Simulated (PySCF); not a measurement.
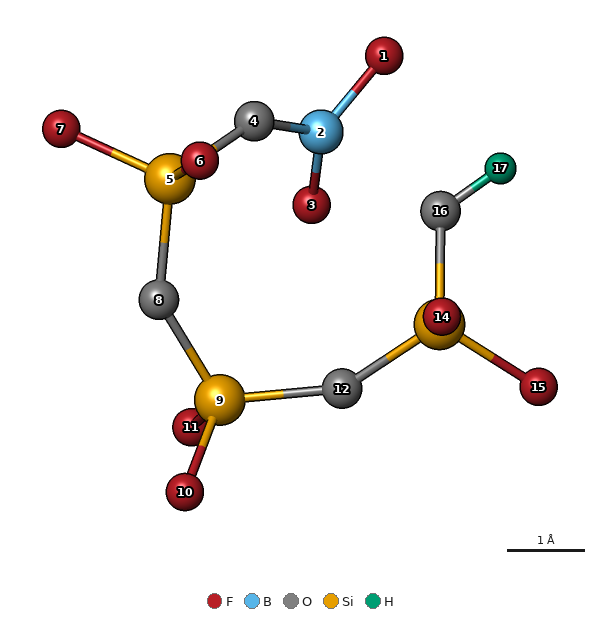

The structure as given in the input (ball-and-stick view, seen at a tilt; atoms are numbered from 1 in the order of the input). Bond lengths as drawn: B–F 1.32 Å, B–O 1.33 Å, F–Si 1.57 to 1.58 Å, H–O 0.96 Å and O–Si 1.59 to 1.61 Å.

Core-level calculation of BSi3HO4F8

System: BSi3HO4F8.
Method: delta-SCF UKS SCAN, pcX-2 on the ionised atom, pcseg-1 elsewhere, spin-free X2C (PySCF 2.14.0).

Input:
```
{"job": {"kind": "xps", "holes": 2}, "charge": 0, "multiplicity": 1}
F     -3.022958    -0.670181     0.888859
B     -1.795653    -0.195664     0.999107
F     -0.998385    -0.845096     1.830593
O     -1.513900     1.025888     0.557444
Si    -0.342914     2.077806     0.302803
F     -0.467912     2.547924    -1.200363
F     -0.553800     3.330546     1.236272
O      1.140033     1.533653     0.567101
Si     2.050559     0.219602     0.562627
F      3.449152     0.612662    -0.049275
F      2.283888    -0.295021     2.032162
O      1.435029    -0.975502    -0.305365
Si     0.327899    -1.499880    -1.320037
F      0.451236    -0.754210    -2.711369
F      0.631925    -3.024964    -1.606000
O     -1.152503    -1.309966    -0.728842
H     -1.921696    -1.777597    -1.055717
```

The first line tells a small driver script what to run in PySCF; the rest is the geometry in Å.

Command:
```bash
OMP_NUM_THREADS=1 python <driver script> task.json out
```

The program's output:
```
ground state, core basis on atom 12 (Si), 283 functions
  cycle   1  E = -1996.11192598  |g| = 1.68e+00
  cycle   2  E = -1995.49278006  |g| = 2.58e+00
  cycle   3  E = -1996.58094944  |g| = 8.80e-02
  cycle   4  E = -1996.58137755  |g| = 6.95e-02
  cycle   5  E = -1996.58216044  |g| = 1.17e-02
  cycle   6  E = -1996.58218563  |g| = 4.69e-03
  cycle   7  E = -1996.58218475  |g| = 1.66e-03
  cycle   8  E = -1996.58218764  |g| = 3.44e-04
  E(ground) = -1996.61719286 Eh
hole in Si 2p of atom 12
  cycle   1  E = -1992.18122994  |g| = 1.25e+00
  cycle   2  E = -1992.07730628  |g| = 1.16e+00
  cycle   3  E = -1992.40888373  |g| = 4.47e-01
  cycle   4  E = -1992.47500376  |g| = 8.67e-02
  cycle   5  E = -1992.47681005  |g| = 3.43e-02
  cycle   6  E = -1992.47712130  |g| = 2.00e-02
  cycle   7  E = -1992.47725543  |g| = 4.88e-03
  cycle   8  E = -1992.47726470  |g| = 1.88e-03
  cycle   9  E = -1992.47726572  |g| = 4.23e-04
  E(ion) = -1992.52587556 Eh   <S^2> = 0.7510   hole on atom = 1.003   binding energy = 111.330 eV
  2p3/2 = 111.110 eV   2p1/2 = 111.735 eV
ground state, core basis on atom 15 (O), 272 functions
  cycle   1  E = -1996.47570571  |g| = 1.11e-01
  cycle   2  E = -1996.47442998  |g| = 1.09e-01
  cycle   3  E = -1996.47600890  |g| = 4.92e-02
  cycle   4  E = -1996.47639938  |g| = 5.72e-03
  cycle   5  E = -1996.47640582  |g| = 1.55e-03
  cycle   6  E = -1996.47640452  |g| = 2.98e-04
  E(ground) = -1996.55223178 Eh
hole in O 1s of atom 15
  cycle   1  E = -1975.78418734  |g| = 2.22e+00
  cycle   2  E = -1974.80206718  |g| = 2.31e+00
  cycle   3  E = -1976.42591550  |g| = 6.72e-01
  cycle   4  E = -1976.54301302  |g| = 3.75e-01
  cycle   5  E = -1976.58503160  |g| = 9.73e-02
  cycle   6  E = -1976.58738219  |g| = 5.23e-02
  cycle   7  E = -1976.58832001  |g| = 1.11e-02
  cycle   8  E = -1976.58836969  |g| = 3.99e-03
  cycle   9  E = -1976.58837218  |g| = 2.56e-03
  cycle  10  E = -1976.58837797  |g| = 8.03e-04
  cycle  11  E = -1976.58837583  |g| = 2.99e-04
  E(ion) = -1976.66701960 Eh   <S^2> = 0.7605   hole on atom = 1.000   binding energy = 541.104 eV
```

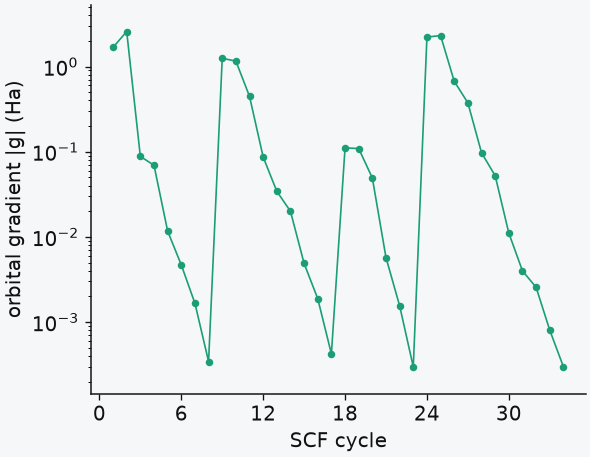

Convergence of the self-consistent field: orbital gradient |g| against the SCF cycle. All cycles printed in the log are drawn one after another.

Key numbers:

- outcome: converged
- hardware: 1 CPU thread, shared host
- wall time: 37 s
- peak memory: 1 GiB

Hardware used: one thread of Intel Xeon Platinum 8488C. The machine was shared with other jobs.
